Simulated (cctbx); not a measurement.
# Structure factors of SiO₂: free atoms against the crystal

SiO₂ in the tetragonal space group P4₁2₁2; a = 5.056 Å and c = 7.058 Å. Static structure factors of the conventional cell, from a density by PBE in GPAW (a 550 eV cutoff and 4 × 4 × 3 k-points), are set against those of free spherical atoms at the same places. The geometry is the one relaxed with PBE. The right panel gives the relative changes of the structure factors for X-rays and for electrons, without the weakest reflections.

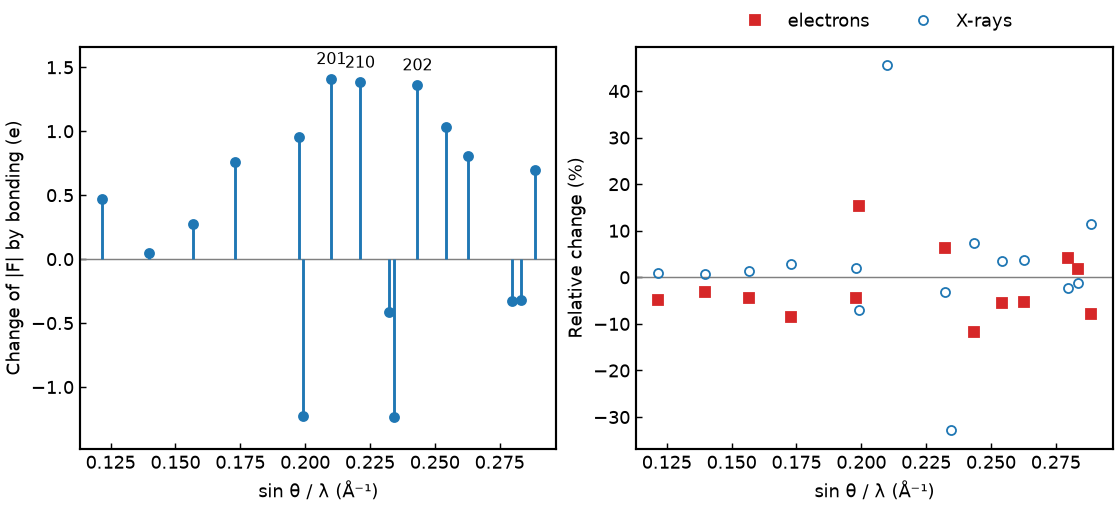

Among the reflections shown the largest change is on 201: |F| goes from 3.10 to 4.51 e, a change of +45.5 %. Electrons feel the nuclei and the electrons together, and at low angles the two nearly cancel, so the same change of density weighs more: for electrons the structure factor of 112 changes by 15.4 %, for X-rays by −7.0 %.

```
reflection  d (Å)  free atoms (e)  crystal (e)  change (e)
       101  4.110           51.09        51.57       0.474
       110  3.575            7.00         7.05       0.051
       111  3.189           20.57        20.84       0.275
       102  2.894           25.88        26.64       0.758
       200  2.528           48.61        49.56       0.953
       112  2.511           17.42        16.19      −1.224
       201  2.380            3.10         4.51       1.410
       210  2.261            1.44         2.82       1.382
```

Values given without a source come from calculations.

Measured cost of this study's runs, whether or not they are used above (SiO2), on shared hosts:

| program | run | level | atoms | k-mesh | cutoff | hardware | wall time |
| --- | --- | --- | --- | --- | --- | --- | --- |
| GPAW | SCF and density | PBE | 12 | 4×4×3 | 550 eV | 8 MPI ranks of Arm Neoverse N1 | 27 s |
| cctbx | structure factors | – | – | – | – | 1 thread of Arm Neoverse N1 | 0.42 s |

Each time is that of one step. Some steps read the files of earlier runs, which need not all be listed here.
